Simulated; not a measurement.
# Atoms in PtS₂

PtS₂ in the orthorhombic space group Pnnm, with a = 5.332 Å, b = 5.544 Å and c = 3.709 Å. This is the relaxed structure, by PBE.

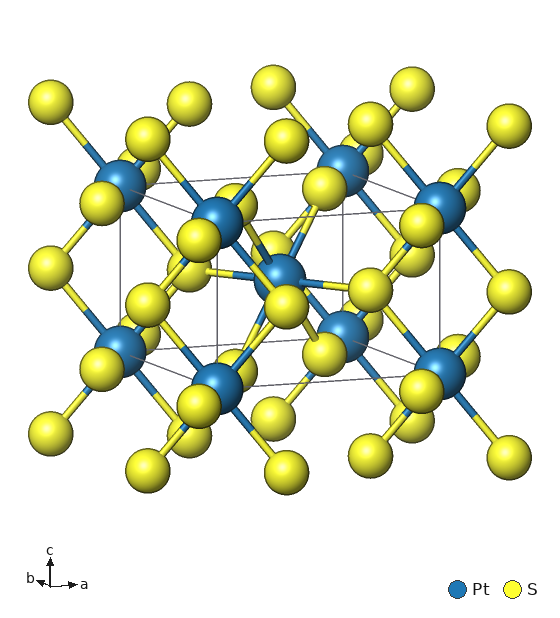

The frame is the conventional cell. Atoms beyond the cell are drawn where they complete the neighbours of those inside.

Around each Pt lie six S, at the corners of a distorted octahedron, 2.41–2.44 Å away. The PtS₆ octahedra share edges and corners with one another. Each S is bound to three Pt. The bonds link all atoms into one three-dimensional net.

The conventional cell holds 2 formula units in 109.6 Å³, which makes a density of 7.85 g/cm³. The structure was constructed for the calculation and doesn't come from an experiment.

Measured cost: 13 s on 8 threads of Arm Neoverse V2, shared host (cell relaxation, PBE, PtS2, 6 atoms, k-mesh 6×6×8, cutoff 420 eV).
